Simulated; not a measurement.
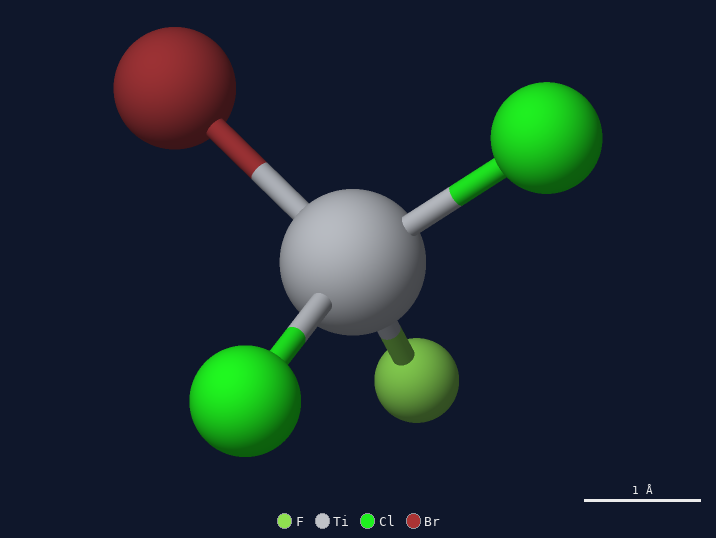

The structure as it stands in the input.

The calculation was set up as follows.

```yaml
crystal:
  periodic: [false, false, false]
  atoms:
    - {symbol: F, position_ang: [-0.262914, -0.169955, 1.790162]}
    - {symbol: Ti, position_ang: [-0.008308, -0.052022, 0.082147]}
    - {symbol: Cl, position_ang: [1.687512, -1.275665, -0.478748]}
    - {symbol: Cl, position_ang: [-1.779310, -0.736642, -0.958314]}
    - {symbol: Br, position_ang: [0.413022, 2.160683, -0.476646]}
basis:
  gaussian: {orbitals: "6-31G*"}
hamiltonian: {xc: {name: BLYP}}
md: {timestep: 1 fs, n_steps: 20, ensemble: nvt_nose_hoover, temperature: 1000, initial_velocities: maxwell_boltzmann, seed: 581}
```

Command:

```sh
dft run in.yaml --threads 4 --pin off --events-out ev --progress --plain --max-ram 10444MiB
```

What the program printed (its end):

```
mean field -120921.95553317 eV, -4443.7999019988 hartree, gradient 1.8e-5 eV, S^2 0.000000; 1 other end points of the search recorded, 0 dependent functions left out
the calculation of the forces begins
reference -120921.95593771 eV, -4443.7999168651 hartree; 50, 50 occupied and 74, 74 virtual orbitals, 1338 factors
md step    20: t =    20.00 fs  T =   662.9 K  F+E_penalty+E_count = -120921.95553317 eV  E_kin = 0.257040 eV  conserved = -120921.70044258 eV  (32 SCF iters)
Total energy: -120921.95593771 eV, -4443.7999168651 hartree
Atom 0 at    -0.232605    -0.157600     1.816874 Å, force    -0.087719    -0.041281    -0.744083 eV/Å
Atom 1 at    -0.049567    -0.080415     0.062771 Å, force     2.497283     0.602865     1.217803 eV/Å
Atom 2 at     1.747546    -1.413893    -0.473385 Å, force    -0.882577     0.659604     0.193766 eV/Å
Atom 3 at    -1.770763    -0.745363    -0.955928 Å, force    -1.395588    -0.535712    -0.749649 eV/Å
Atom 4 at     0.400105     2.239950    -0.474828 Å, force    -0.131399    -0.685475     0.082164 eV/Å
Dipole moment:    -0.201345     0.016094    -0.016839 e Å
```

The calculation finished and met its thresholds.

Timing: the calculation behind this (5 atoms in its input) needed 40 s on 4 threads of Arm Neoverse V1. The host was shared with other jobs. The program was a development build.
